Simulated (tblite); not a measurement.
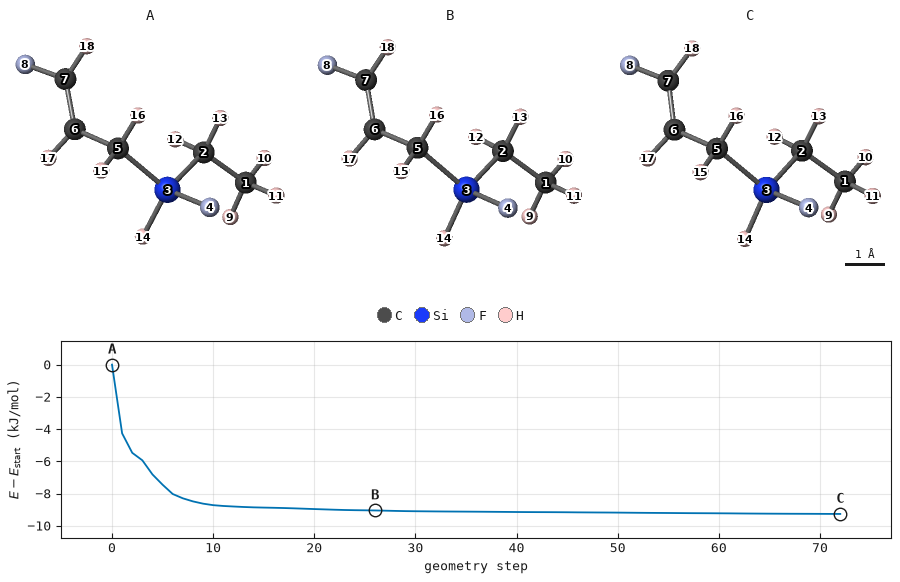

Frames of a relaxation of C$_{5}$H$_{10}$F$_{2}$Si, marked on the history of the run. Style: ball-and-stick. Shown from a free direction.

Method: GFN2-xTB geometry optimisation, gas phase (tblite). 

Describe the path.

Answer. The atom that moves furthest after the best rigid fit is H18 (0.17 Å). By element the largest moves are H 0.17 Å, F 0.14 Å, C 0.10 Å, Si 0.05 Å. Among the contacts that change: Si3–C5 1.870 → 1.910 Å, Si3–H14 1.480 → 1.457 Å, C6–C7 1.339 → 1.319 Å, C1–H10 1.104 → 1.089 Å. Bond angles that change, for instance: F4–Si3–H14 109.2° → 103.6°, C2–Si3–H14 110.6° → 114.6°, F4–Si3–C5 107.9° → 105.3°. The energy falls by 9.27 kJ/mol in 72 geometry steps. From step 0 to 26: H12 moves most (0.08 Å), energy −9.05 kJ/mol. From step 26 to 72: H18 moves most (0.16 Å), energy −0.22 kJ/mol.

The GFN2-xTB geometry optimisation behind this (18 atoms in its input) took 0.41 s (wall time) on one thread of Arm Neoverse V2, with a peak memory of 0.18 GiB. The host was shared with other jobs, which can slow a run.
